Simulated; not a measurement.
A series of calculations on WHClF$_{4}$

### Relaxation

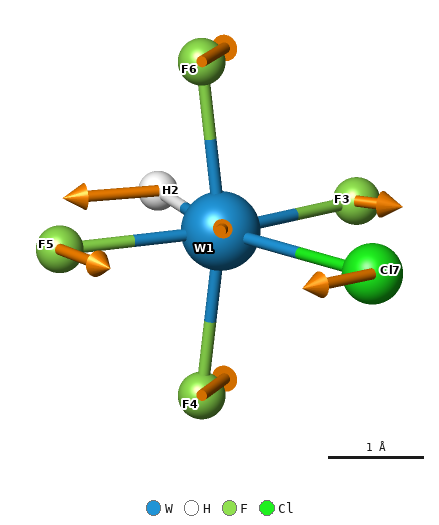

A relaxation of WHClF4. The starting structure is drawn; orange arrows show the displacements, magnified 20 times. The two geometries are superimposed by the best rigid fit.

A ball-and-stick model, seen at a tilt.

The run was meant to prepare an end point of a later path (reaction) calculation, from a guessed geometry; whether the relaxed structure still is that end point isn't judged here.

These are results of RKS PBE0/def2-SVP, not measurements. (no spin polarisation; force threshold 0.03 eV/Å; at most 50 steps)

> What did the optimiser do to the structure, and how much energy did it gain?

After 3 accepted moves (4 points after the start) the energy has fallen by 0.010 eV. Largest force component: 0.25 eV/Å at the start, 0.029 eV/Å at the end. The line search rejected the trial step at point 1 of the run, counted from 0. The largest move after the best rigid fit is that of H2, 0.052 Å. By element the largest moves are H 0.052 Å, Cl 0.047 Å, F 0.047 Å, W 0.011 Å. Bond angles that change, for instance: H2–W1–Cl7 159.1° → 162.5°, F5–W1–Cl7 110.4° → 107.4°, H2–W1–F3 73.2° → 76.2°.

### Relaxation

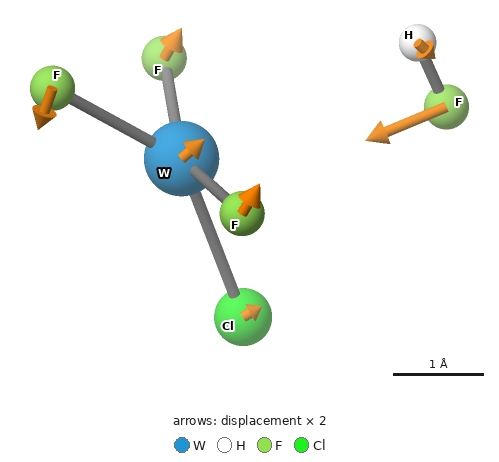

This is a relaxation of WHClF₄. The starting structure is drawn; orange arrows show the displacements, magnified 2 times. The two geometries are superimposed by the best rigid fit.

Style: ball-and-stick. Shown at a tilt.

The run was meant to prepare an end point of a later path (reaction) calculation, from a guessed geometry; whether the relaxed structure still is that end point isn't judged here.

Level of theory: RKS PBE0/def2-SVP. (no spin polarisation; force threshold 0.03 eV/Å; at most 50 steps)

Q: Which element moves most?

A: Fluorine: up to 0.49 Å, against 0.17 Å for tungsten.

Q: Describe the change and its energy.

A: Over 11 accepted moves (13 points after the start) the energy falls by 0.067 eV. Largest force component: 0.15 eV/Å at the start, 0.018 eV/Å at the end. The line search rejected the trial steps at points 1, 5 of the run, counted from 0. The largest move after the best rigid fit is that of an F atom, 0.49 Å. Largest moves by element: F 0.49 Å, W 0.17 Å, H 0.15 Å, Cl 0.12 Å. Some distances before and after: F–W 3.046 → 2.436 Å, H–W 2.924 → 2.815 Å, Cl–W 2.245 → 2.282 Å, F–H 0.923 → 0.931 Å. New bonds form, among them: F–W (3.05 → 2.44 Å). Bond angles that change, for instance: F–W–Cl 145.1° → 130.9°, F–W–Cl 94.8° → 97.8°, F–W–F 157.6° → 155.3°.

Limits of the set-up: the start holds two separate molecules, 2.9 Å apart at their closest, whose relative position is a soft coordinate and is computed without a dispersion correction.

### Path

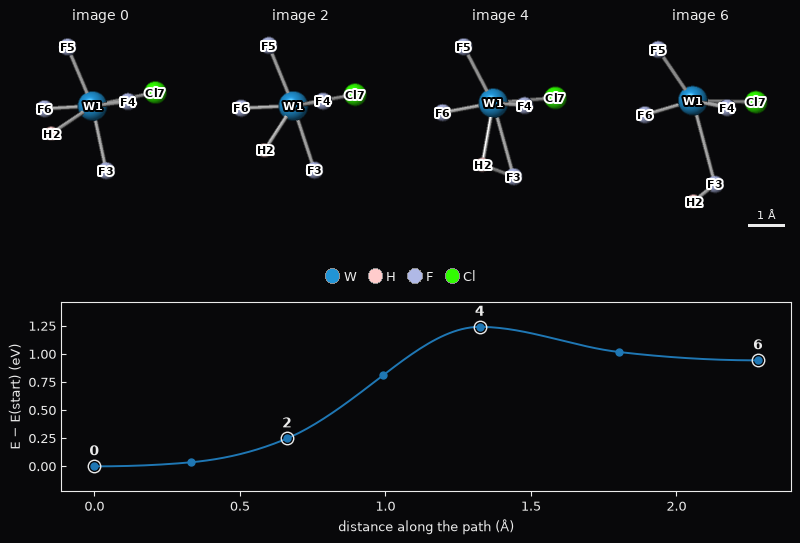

NEB run on WHClF₄. Images are numbered from 0 (start) to 6 (end). Style: ball-and-stick. Shown from a free direction.

Theory: RKS PBE0/def2-SVP. Run with 5 movable images; climbing image; force threshold 0.05 eV/Å; iteration limit 55; starting path through a guess of the saddle point.

Read off the barrier and say what moves.

Answer. The highest point, image 4, lies 1.24 eV above the start and 0.30 eV above the end; the end is at +0.94 eV relative to the start. A hydrogen atom shifts from one atom to another. Breaking: W1–H2 (1.71 → 1.79 at the top → 2.82 Å). Forming: H2–F3 (2.20 → 1.17 at the top → 0.93 Å). The band converged in 13 iterations, with a climbing image at the top.

Wall-clock times: PBE0/def2-SVP relaxation (2 runs, 7 atoms), 25 to 61 s each; PBE0/def2-SVP vibrational analysis, 1.9 min; PBE0/def2-SVP path search (7 atoms), 4.8 min. They ran on 2 threads of Arm Neoverse V1. Launch command: `dft run input.yaml --threads 2 --pin off --max-ram 3072MiB --backend cpu --events-out ev --progress --plain --runs-dir out`. This isn't a like-for-like benchmark. The hosts were shared, so the times are rough. The program was a development build.
